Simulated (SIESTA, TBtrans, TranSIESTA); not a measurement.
# Green-function transport: 9 atomic layers of InP(001), P-terminated, between Au(100) leads (relaxed at zero bias, lead layers held), part 2 of 5

Wanted: T(E) and the current-voltage curve of 9 atomic layers of InP(001), P-terminated, between Au(100) leads (relaxed at zero bias, lead layers held). The current runs along the third cell vector; the first and last atoms are layers of the leads.

SIESTA 5.4.2, TranSIESTA 5.4.2 and TBtrans 5.4.2; PBE, numerical atomic orbitals (SZP), PseudoDojo norm-conserving files converted to PSML; Green functions with half-infinite leads (the session's first sound run).

So far. Step 2 (Relaxation with the leads held): The path lists 7 of the run's 8 geometries; the energy of the last one is missing from the table. From the first geometry to the last the energy changes by -0.390 eV. Step 3 (The electrode): SIESTA lists orbital radii in bohr. The longest on the lead's atoms, 6.13 bohr, is 3.24 Å, so two such orbitals overlap up to 6.49 Å; the nearest atoms of layers two apart are 10.63 Å apart.

## Step 4: The junction at zero bias

This step: PBE, numerical atomic orbitals (SZP), PseudoDojo norm-conserving files converted to PSML; open system by non-equilibrium Green functions (TranSIESTA 5.4.2).

System of this step: 9 atomic layers of InP(001), P-terminated, between Au(100) leads as built, then relaxed. The cell holds 35 atoms: 26 Au, 5 P and 4 In. Cell: a = 4.170 Å, b = 4.170 Å, c = 39.848 Å, α = 90.0°, β = 90.0°, γ = 90.0°. Regions: left electrode layer, 8 atoms (8 Au); scattering region, 19 atoms (10 Au, 5 P and 4 In); right electrode layer, 8 atoms (8 Au). The structure's axis is c.

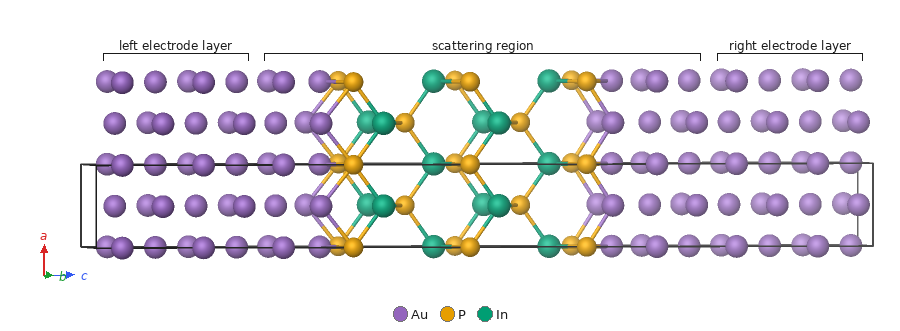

The cell of this step (gold purple, phosphorus orange, indium teal). 2×1×1 cells are drawn. Some periodic images of atoms are drawn too.

The scattering region is made self-consistent with the leads attached; the density comes from a contour in the complex plane, and the charge is free to flow in or out.

DEV.fdf reads:

```
SystemLabel DEV
NumberOfAtoms 35
NumberOfSpecies 3
%block ChemicalSpeciesLabel
  1 79 Au
  2 15 P
  3 49 In
%endblock ChemicalSpeciesLabel
LatticeConstant 1.0 Ang
%block LatticeVectors
  4.170000 0.000000 0.000000
  0.000000 4.170000 0.000000
  0.000000 0.000000 39.847819
%endblock LatticeVectors
AtomicCoordinatesFormat Ang
%block AtomicCoordinatesAndAtomicSpecies
  0.000000 0.000000 1.042500 1
  2.085000 2.085000 1.042500 1
  2.085000 0.000000 3.127500 1
  0.000000 2.085000 3.127500 1
  0.000000 0.000000 5.212500 1
  2.085000 2.085000 5.212500 1
  2.085000 0.000000 7.297500 1
  0.000000 2.085000 7.297500 1
  0.000000 -0.000000 9.315571 1
  2.085000 2.085000 9.299763 1
  2.085000 -0.000000 11.235035 1
  0.000000 2.085000 11.558880 1
  -0.000000 -0.000000 12.898629 2
  2.085000 0.000000 14.442735 3
  2.085000 2.085000 15.919687 2
  -0.000000 2.085000 17.402731 3
  -0.000000 -0.000000 18.881493 2
  2.085000 -0.000000 20.360207 3
  2.085000 2.085000 21.843383 2
  0.000000 2.085000 23.320929 3
  -0.000000 0.000000 24.866059 2
  2.085000 0.000000 26.207426 1
  -0.000000 2.085000 26.533407 1
  0.000000 0.000000 28.465724 1
  2.085000 2.085000 28.480376 1
  2.085000 0.000000 30.509265 1
  -0.000000 2.085000 30.506531 1
  0.000000 0.000000 32.550319 1
  2.085000 2.085000 32.550319 1
  2.085000 0.000000 34.635319 1
  0.000000 2.085000 34.635319 1
  0.000000 0.000000 36.720319 1
  2.085000 2.085000 36.720319 1
  2.085000 0.000000 38.805319 1
  0.000000 2.085000 38.805319 1
%endblock AtomicCoordinatesAndAtomicSpecies
XC.Functional GGA
XC.Authors PBE
PAO.BasisSize SZP
PAO.EnergyShift 0.01 Ry
PAO.SplitNorm 0.15
Mesh.Cutoff 300 Ry
ElectronicTemperature 300 K
Spin non-polarized
MaxSCFIterations 200
SCF.MustConverge true
SCF.DM.Tolerance 0.002
SCF.H.Tolerance 0.03 eV
TS.SCF.DM.Tolerance 0.0001
TS.SCF.H.Tolerance 2.205e-04 Ry
SCF.Mixer.Method Pulay
SCF.Mixer.Weight 0.05
SCF.Mixer.History 10
WriteMullikenPop 1
%block kgrid.MonkhorstPack
  6 0 0 0.0
  0 6 0 0.0
  0 0 2 0.0
%endblock kgrid.MonkhorstPack
%block TS.Elecs
  Left
  Right
%endblock TS.Elecs
%block TS.Elec.Left
  HS ELEC.TSHS
  DM-init bulk
  chemical-potential Left
  semi-inf-direction -A3
  electrode-position 1
  bulk true
  Eta 0.0001 eV
  Out-of-core true
  tbt.Out-of-core false
%endblock TS.Elec.Left
%block TS.Elec.Right
  HS ELEC.TSHS
  DM-init bulk
  chemical-potential Right
  semi-inf-direction +A3
  electrode-position end -1
  bulk true
  Eta 0.0001 eV
  Out-of-core true
  tbt.Out-of-core false
%endblock TS.Elec.Right
%block TS.ChemPots
  Left
  Right
%endblock TS.ChemPots
%block TS.ChemPot.Left
  mu V/2
  contour.eq
    begin
      C-Left
      T-Left
    end
%endblock TS.ChemPot.Left
%block TS.Contour.C-Left
  part circle
  from -130.0 eV + V/2 to -10 kT + V/2
  points 40
  method g-legendre
%endblock TS.Contour.C-Left
%block TS.Contour.T-Left
  part tail
  from prev to inf
  points 10
  method g-fermi
%endblock TS.Contour.T-Left
%block TS.ChemPot.Right
  mu -V/2
  contour.eq
    begin
      C-Right
      T-Right
    end
%endblock TS.ChemPot.Right
%block TS.Contour.C-Right
  part circle
  from -130.0 eV - V/2 to -10 kT - V/2
  points 40
  method g-legendre
%endblock TS.Contour.C-Right
%block TS.Contour.T-Right
  part tail
  from prev to inf
  points 10
  method g-fermi
%endblock TS.Contour.T-Right
TS.Elecs.Neglect.Principal true
TS.Contours.Eq.Pole 2.5 eV
%block TS.Contours.nEq
  neq
%endblock TS.Contours.nEq
%block TS.Contour.nEq.neq
  part line
  from -|V|/2 - 5 kT to |V|/2 + 5 kT
  delta 0.02 eV
  method mid-rule
%endblock TS.Contour.nEq.neq
Diag.ParallelOverK true
SaveElectrostaticPotential true
DM.UseSaveDM true
SolutionMethod transiesta
TS.Voltage 0 eV
TS.SCF.dQ.Converge false
TS.Contours.nEq.Eta 0.005 eV
```

The run is started by

```sh
OMP_NUM_THREADS=1 mpirun -n 4 siesta DEV.fdf > main.scf0.out
```

Log:

```text
[set-up: chosen lines alone; mixer, timer, moment and ruler lines and repeats of a warning are left out throughout]
                           *  WELCOME TO SIESTA  *
reinit: Reading from file DEV.fdf
reinit: System Label: DEV
Semicore shell(s) with  8 electrons included in the valence for Au
Semicore shell(s) with 10 electrons included in the valence for In
# WARNING: This information might be incomplete!
siesta: System type = bulk
initatomlists: Number of atoms, orbitals, and projectors:     35   439   812
redata: Spin configuration                          = none
redata: Mesh Cutoff                                 =   300.0000 Ry
redata: Max. number of SCF Iter                     =      200
Total number of electrons:   571.000000
siesta: k-grid: Number of k-points = 46
Electrode: Left has very few k-points in the semi-infinite direction, at least 20 is recommended.
ts: Voltage                                         =    0.0000 Volts
ts: Electronic temperature                          =  300.000000 K
ts: Solution method                                 =    BTD
ts:           >> Electrodes <<
ts: >> Left
ts:   Semi-infinite direction for electrode         = negative wrt. E3
ts:   Chemical shift                                =    0.000000 eV
ts:   Electronic temperature                        =  300.000000 K
ts:   Bulk H, S in electrode region                 =    T
ts: >> Right
ts:   Semi-infinite direction for electrode         = positive wrt. E3
ts:   Chemical shift                                =    0.000000 eV
ts:   Electronic temperature                        =  300.000000 K
ts:   Bulk H, S in electrode region                 =    T
ts:            >> Residual contour <<
ts:    Number of poles                              =   16
ts:          >> Equilibrium contour <<
 Left principal cell is perfect!
 Right principal cell is perfect!
Attempting to read DM, EDM from TSDE file... Failed...
Attempting to read DM from file... Failed...
transiesta: Initialization run using siesta
InitMesh: MESH = 48 x 48 x 432 = 995328
InitMesh: Mesh cutoff (required, used) =   300.000   324.833 Ry
[...]
iscf     Eharris(eV)        E_KS(eV)     FreeEng(eV)     dDmax    Ef(eV) dHmax(eV)
   scf:    1  -105383.696142  -110439.937116  -110440.004158  0.730817 -0.232621607.341780
   scf:    2   144897.787907   -35258.934892   -35259.063661  2.448682 13.502592**********
   scf:    3  -122027.505409  -112509.353833  -112509.389046  2.444728  0.226690238.600027
   scf:    4  -112988.049428  -112941.104462  -112941.140669  0.543402  0.269170 26.178291
   scf:    5  -112929.464882  -112940.401815  -112940.434858  0.036062  0.236145 31.724197
   scf:    6  -112945.886938  -112947.326331  -112947.356464  0.060547  0.123559 37.966716
   scf:    7  -112951.389376  -112949.411562  -112949.441689  0.014171  0.017401 36.749387
   scf:    8  -112981.427572  -112969.071457  -112969.087485  0.199655 -1.387444 22.445809
   scf:    9  -112975.340748  -112972.457382  -112972.472407  0.034316 -1.720532 15.957600
   scf:   10  -112973.750184  -112975.402026  -112975.421835  0.074160 -2.323036 10.271653
   scf:   11  -112975.000933  -112975.474770  -112975.495415  0.072203 -2.269185 10.355544
   scf:   12  -112973.887693  -112975.892493  -112975.908971  0.038226 -2.194350  9.048532
   scf:   13  -112976.539918  -112976.322342  -112976.340009  0.008438 -2.238909  3.584818
   scf:   14  -112975.594242  -112976.215448  -112976.234647  0.043012 -2.304687  5.810174
   scf:   15  -112976.451277  -112976.419938  -112976.438603  0.021177 -2.280515  0.769639
   scf:   16  -112976.379719  -112976.413708  -112976.432064  0.003204 -2.274622  1.643418
   scf:   17  -112976.434532  -112976.430934  -112976.449811  0.009002 -2.289612  0.215608
   scf:   18  -112976.433119  -112976.432684  -112976.451685  0.003695 -2.290917  0.180897
   scf:   19  -112976.431847  -112976.432866  -112976.451789  0.001191 -2.289863  0.319423
   scf:   20  -112976.432007  -112976.433250  -112976.452338  0.003030 -2.291653  0.230000
   scf:   21  -112976.433898  -112976.433654  -112976.452711  0.000690 -2.291674  0.073656
   scf:   22  -112976.433783  -112976.433738  -112976.452773  0.000383 -2.292031  0.039471
   scf:   23  -112976.433814  -112976.433780  -112976.452800  0.000308 -2.293160  0.050891
   scf:   24  -112976.433869  -112976.433837  -112976.452845  0.000622 -2.296895  0.011170
SCF Convergence by DM+H criterion
max |DM_out - DM_in|         :     0.0006223137
max |H_out - H_in|      (eV) :     0.0111696250
SCF cycle converged after 24 iterations
[...]
*  WELCOME TO TRANSIESTA  *
[...]
transiesta: Initializing bulk DM in electrodes.
[...]
transiesta: Charge distribution, target =    571.00000
Total charge                  [Q]  :    571.05621
Device                        [D]  :    265.52327
Left                          [E1] :   150.56378
Left                 / device [C1] :     1.50367
Right                         [E2] :   150.56378
Right                / device [C2] :     1.46549
Other                         [O]  :      1.43622
Excess charge                [dQ]  :  5.62075E-02
[... further lines left out ...]
ts-q:   265.520   150.564     1.474   150.564     1.457  0.144E-01
ts-scf:    4  -132467.067728  -132467.810764  -132467.810764  0.017217 -2.296895  2.426101
ts-q:   265.640   150.564     1.475   150.564     1.455  0.134E+00
ts-scf:    5  -132468.399026  -132468.158303  -132468.158303  0.014989 -2.296895  1.002278
ts-q:   265.608   150.564     1.461   150.564     1.447  0.793E-01
ts-scf:    6  -132467.285476  -132467.722443  -132467.722443  0.005226 -2.296895  0.326808
ts-q:   265.597   150.564     1.451   150.564     1.439  0.502E-01
ts-scf:    7  -132467.138518  -132467.432422  -132467.432422  0.003111 -2.296895  0.185409
ts-q:   265.595   150.564     1.443   150.564     1.433  0.352E-01
ts-scf:    8  -132467.042032  -132467.240284  -132467.240284  0.003282 -2.296895  0.470095
ts-q:   265.598   150.564     1.443   150.564     1.433  0.380E-01
ts-scf:    9  -132467.260483  -132467.250332  -132467.250332  0.000798 -2.296895  0.328994
ts-q:   265.606   150.564     1.442   150.564     1.432  0.446E-01
ts-scf:   10  -132467.269713  -132467.261076  -132467.261076  0.003092 -2.296895  0.119017
ts-q:   265.604   150.564     1.441   150.564     1.432  0.412E-01
ts-scf:   11  -132467.216422  -132467.239448  -132467.239448  0.001785 -2.296895  0.153697
ts-q:   265.606   150.564     1.441   150.564     1.432  0.435E-01
ts-scf:   12  -132467.284561  -132467.262413  -132467.262413  0.001421 -2.296895  0.085289
ts-q:   265.606   150.564     1.441   150.564     1.432  0.429E-01
ts-scf:   13  -132467.268597  -132467.265889  -132467.265889  0.001207 -2.296895  0.138685
ts-q:   265.605   150.564     1.441   150.564     1.432  0.419E-01
ts-scf:   14  -132467.267963  -132467.267119  -132467.267119  0.001008 -2.296895  0.004810
ts-q:   265.605   150.564     1.441   150.564     1.432  0.420E-01
ts-scf:   15  -132467.270761  -132467.268938  -132467.268938  0.000015 -2.296895  0.002774
SCF Convergence by DM+H criterion
max |DM_out - DM_in|         :     0.0000146480
max |H_out - H_in|      (eV) :     0.0027738331
     Q(TS) - Q(dev)          :     0.0420077949
SCF cycle converged after 15 iterations
[...]
siesta: E_KS(eV) =          -112977.3677
[...]
Max    1.202184    constrained
[...]
Max    1.202184    constrained
[...]
transiesta: Charge distribution, target =    571.00000
Total charge                  [Q]  :    571.04201
Device                        [D]  :    265.60503
Left                          [E1] :   150.56378
Left                 / device [C1] :     1.44135
Right                         [E2] :   150.56378
Right                / device [C2] :     1.43184
Other                         [O]  :      1.43622
Excess charge                [dQ]  :  4.20078E-02
[...]
siesta: Final energy (eV):
siesta:  Band Struct. =  -17725.218102
siesta:       Kinetic =   34817.202993
siesta:       Hartree =  221195.963274
siesta:         Edftu =       0.000000
siesta:       Eso     =       0.000000
siesta:    Ext. field =       0.000000
siesta:         Exch. =  -19624.693464
siesta:         Corr. =   -1233.506511
siesta:     Bulk bias =       0.000000
siesta:   Exch.-corr. =  -20858.199975
siesta:  Ion-electron = -480177.310262
siesta:       Ion-ion =  132044.976221
siesta:       Ekinion =       0.000000
siesta: D3 dispersion =       0.000000
siesta:         Total = -112977.367748
ts:         E-dN  =       0.000000
ts:     Band Stru =   -7457.045896
ts:       Kinetic =   16413.621424
ts:      Ion-elec = -481263.629883
ts:         Total = -132467.268938
siesta:         Fermi =      -2.296895
[...]
WARNING: BASIS_ENTHALPY and BASIS_HARRIS_ENTHALPY files are deprecated. They will be removed in future releases.
[...]
Job completed
Job completed
```

It took 7.5 min on 4 MPI ranks of Intel Xeon Platinum 8259CL at 2.50GHz (Skylake/Cascade Lake), shared host; peak memory 1.3 GiB.

Numbers from this step:

- orbitals: 439
- excess charge of the open region: 0.042 e

The open region is not held to a fixed charge; it ends 0.042 electron over neutrality, which can shift levels. The largest force on an atom between the electrode layers and over 3 Å from them is 0.47 eV/Å.

## Step 5: Transmission at zero bias

This step: PBE, numerical atomic orbitals (SZP), PseudoDojo norm-conserving files converted to PSML; open system by non-equilibrium Green functions (TBtrans 5.4.2).

With the Hamiltonian fixed, the transmission follows on an energy grid along the real axis; no further self-consistency is needed.

TBT.fdf reads:

```
TS.Voltage 0 eV
%block TBT.k
  12 0 0 0.0
  0 12 0 0.0
  0 0 1 0.0
%endblock TBT.k
%block TBT.Contour.line
  from -1.02 eV to 1.02 eV
  delta 0.04 eV
  method mid-rule
%endblock TBT.Contour.line
TBT.T.Bulk true
TBT.DOS.Gf true
TBT.T.Eig 0
TBT.Elecs.Eta 0.0001 eV
%include DEV.fdf
```

The run is started by

```sh
OMP_NUM_THREADS=1 mpirun -n 4 tbtrans TBT.fdf > main.tbt0.out
```

Log:

```text
[set-up: chosen lines alone; mixer, timer, moment and ruler lines and repeats of a warning are left out throughout]
                           *  WELCOME TO TBtrans  *
reinit: Reading from file TBT.fdf
reinit: System Label: DEV
tbt: Number of transport k-points = 74
tbt: Electronic temperature (reference)             =  300.0000 K
tbt: No applied bias
tbt:           >> Electrodes <<
tbt: >> Left
tbt:   Chemical shift                               =    0.000000 eV
tbt:   Electronic temperature                       =  300.000000 K
tbt:   Electrode self-energy imaginary Eta          =  0.1000E-03 eV
tbt: >> Right
tbt:   Chemical shift                               =    0.000000 eV
tbt:   Electronic temperature                       =  300.000000 K
tbt:   Electrode self-energy imaginary Eta          =  0.1000E-03 eV
ts:              >> TBtrans contour <<
 Left principal cell is perfect!
 Right principal cell is perfect!
Region (19): [A]-device
  [ 9 -- 27 ]
  [ 1 -- 8 ]
  [ 9 -- 14 ]
  [ 28 -- 35 ]
  [ 21 -- 27 ]
Region (4): [TRI] device region
tbt: [memory] sum of electrode and sparse: 6.458 MB
tbt: Estimated file size of DEV.TBT.nc: 6.372 MB
[...]
Currents (ensure entire Fermi function window):
Left -> Right, V [V] / I [A]:  0.00000     V /  0.00000     A
Left -> Right, V [V] / P [W]:  0.00000     V /  0.00000     W
```

Run time: 3.6 min. Hardware: 4 MPI ranks; peak memory 0.21 GiB.

Numbers from this step:

```yaml
transmission_at_the_fermi_level: 0.04473
open_channels_of_the_lead: 1.868
conductance: 0.04268 G₀
conductance_per_area: 1.90e13 S/m²
```

One spin. The transmission by energy, zero at the Fermi level:

```csv
energy (eV),transmission
-1.000,0.117
-0.800,0.0326
-0.600,0.0586
-0.520,0.0746
-0.400,0.0711
-0.200,0.0404
0.000,0.0447
0.200,0.0466
0.400,0.0590
0.600,0.0866
0.800,0.123
1.000,0.147
```

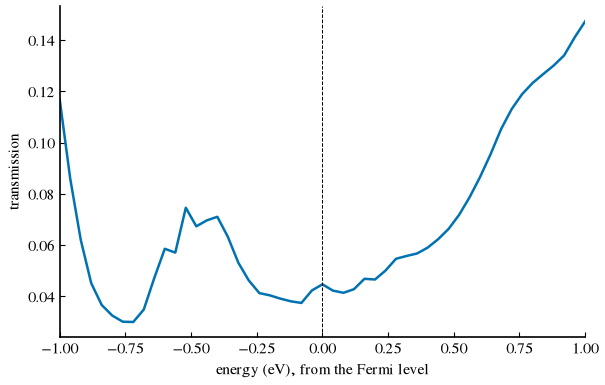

Transmission against energy.

At the mean Fermi level; k in fractions of b1, b2. Transmission by k, the first 40 of 74 rows:

```csv
k1,k2,weight,t
-0.4167,0,0.01389,0.1192
-0.3333,0,0.01389,0.1446
-0.25,0,0.01389,0.1147
-0.1667,0,0.01389,0.07532
-0.08333,0,0.01389,0.2954
0,0,0.006944,0.7856
0.5,0,0.006944,0.1331
-0.4167,0.08333,0.01389,0.03153
-0.3333,0.08333,0.01389,0.03098
-0.25,0.08333,0.01389,0.1519
-0.1667,0.08333,0.01389,0.02452
-0.08333,0.08333,0.01389,0.04674
0,0.08333,0.01389,0.2987
0.08333,0.08333,0.01389,0.04674
0.1667,0.08333,0.01389,0.02452
0.25,0.08333,0.01389,0.1519
0.3333,0.08333,0.01389,0.03098
0.4167,0.08333,0.01389,0.03153
0.5,0.08333,0.01389,0.03354
-0.4167,0.1667,0.01389,0.001426
-0.3333,0.1667,0.01389,0.00278
-0.25,0.1667,0.01389,0.006206
-0.1667,0.1667,0.01389,0.01022
-0.08333,0.1667,0.01389,0.02506
0,0.1667,0.01389,0.0811
0.08333,0.1667,0.01389,0.02506
0.1667,0.1667,0.01389,0.01022
0.25,0.1667,0.01389,0.006206
0.3333,0.1667,0.01389,0.00278
0.4167,0.1667,0.01389,0.001426
0.5,0.1667,0.01389,0.002056
-0.4167,0.25,0.01389,0.001352
-0.3333,0.25,0.01389,7.90e-4
-0.25,0.25,0.01389,8.35e-4
-0.1667,0.25,0.01389,0.006004
-0.08333,0.25,0.01389,0.1451
0,0.25,0.01389,0.1091
0.08333,0.25,0.01389,0.1451
0.1667,0.25,0.01389,0.006004
0.25,0.25,0.01389,8.35e-4
```

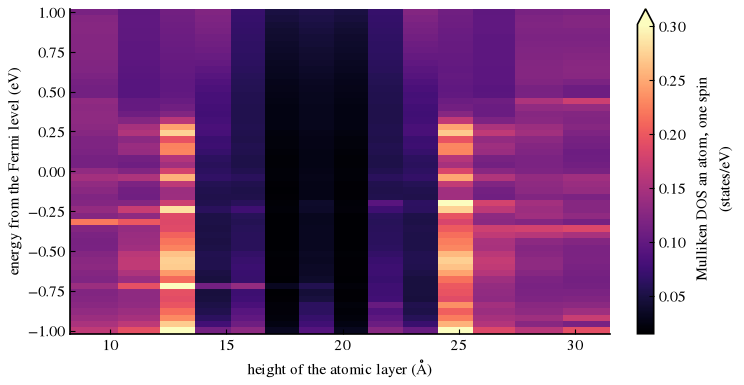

Mulliken DOS an atom, one spin over height of the atomic layer and energy from the Fermi level.

One spin. Table of open channels of the lead by energy, zero at the Fermi level:

```csv
energy (eV),open channels of the lead
-1.000,1.62
-0.920,1.62
-0.800,1.67
-0.720,1.67
-0.600,1.70
-0.520,1.76
-0.400,1.78
-0.320,1.76
-0.200,1.81
-0.120,1.92
0.000,1.87
0.120,1.87
0.200,1.92
0.320,1.92
0.400,1.98
0.480,1.87
0.600,1.98
0.720,2.01
0.800,2.01
0.880,2.01
1.000,2.12
```

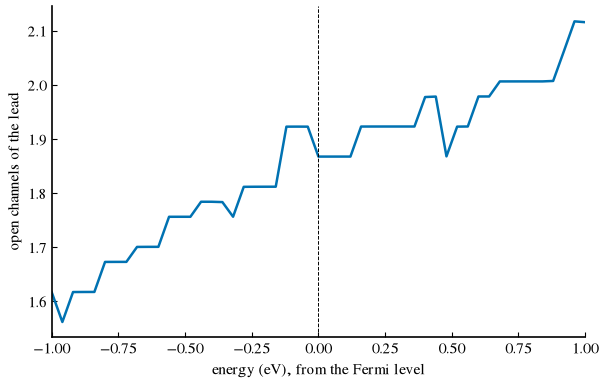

Open channels of the lead, plotted against energy.

One spin; device region. Density of states, device against energy, zero at the Fermi level; read off at these points:

```csv
energy (eV),"density of states, device (states/eV)"
-1.000,3.11
-0.840,2.15
-0.720,2.53
-0.680,2.00
-0.560,2.28
-0.520,2.22
-0.400,2.17
-0.240,2.37
-0.080,1.90
-0.040,2.28
0.000,1.90
0.080,1.74
0.240,2.31
0.400,1.77
0.520,1.60
0.680,1.75
0.840,1.80
1.000,1.85
```

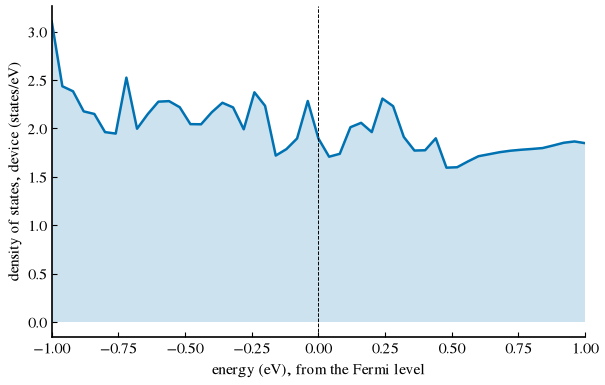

Density of states, device against energy.

The conductance is 0.0427 G0. By hand: With G0 = 2e²/h = 77.48 µS, G = 0.0427 × 77.48 µS = 3.31 µS, a resistance of 302 kΩ a cell. Per area that is a resistance of 0.0526 Ω µm². The largest transmission lies at normal incidence, 0.79.

(Part 2 of 5 ends here.)

[Logs are printed without paths, hosts, clocks, repeated set-up lines and the standing remarks that a program may print on its own settings, such as how far it seeks lower states.]

[Hosts, paths, dates, database ids (printed as entryN), source tags and the programs' standing remarks are cut or masked in the printed files.]

[The hand estimate by Mott's formula is printed only where it lies within 25 % of the full integral.]
